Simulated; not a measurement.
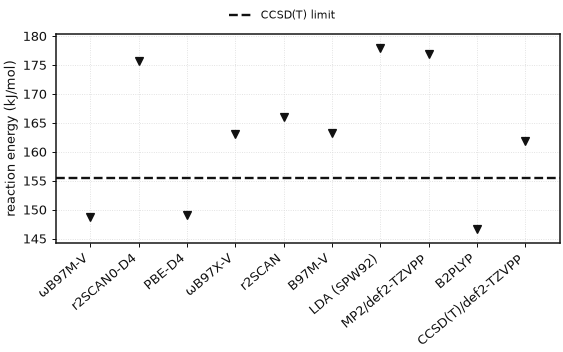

Electronic reaction energy of GeH₄SO ([OH][GeH2][SH]) → GeH₂O ([OH][GeH]) [singlet] + H₂S (S) (SMILES in brackets) at several levels (functionals in def2-TZVPP unless a basis is named), isolated molecules at PBE0-D4 triple-zeta geometries, minima by their frequencies, no zero-point or thermal terms. The line is frozen-core CCSD(T) at the basis limit (MP2 extrapolated from triple and quadruple zeta, plus CCSD(T) less MP2 in a smaller set). B2PLYP holds a correlation term that converges slowly with the basis, so part of the distance to the limit is basis error. No dispersion term is added to r2SCAN and B2PLYP. The distance of MP2/def2-TZVPP and CCSD(T)/def2-TZVPP to the limit includes basis error. The limit lies 6.5 kJ/mol from CCSD(T)/def2-TZVPP, so the line itself is uncertain by a part of that.

### What do zero-point energy and temperature add?

Zero-point change −10.4 kJ/mol; at 298.15 K and 1 bar the CCSD(T) limit plus thermal terms gives an enthalpy of reaction of 149.0 and a free energy of 105.3 kJ/mol (harmonic PBE0-D4 modes, ideal gas).

### Give the values.

```csv
level,kJ/mol,less CCSD(T) limit
ωB97M-V,148.7,−6.7
r2SCAN0-D4,175.7,20.2
PBE-D4,149.0,−6.4
ωB97X-V,163.1,7.7
r2SCAN,166.0,10.5
B97M-V,163.3,7.9
LDA (SPW92),177.9,22.5
MP2/def2-TZVPP,176.8,21.4
B2PLYP,146.7,−8.8
CCSD(T)/def2-TZVPP,162.0,6.5
CCSD(T) limit,155.4,0.0
```

Known limits of this run: no scalar relativity up to krypton; outer-core shells are correlated without core-valence functions, which makes the correlated values less sure.
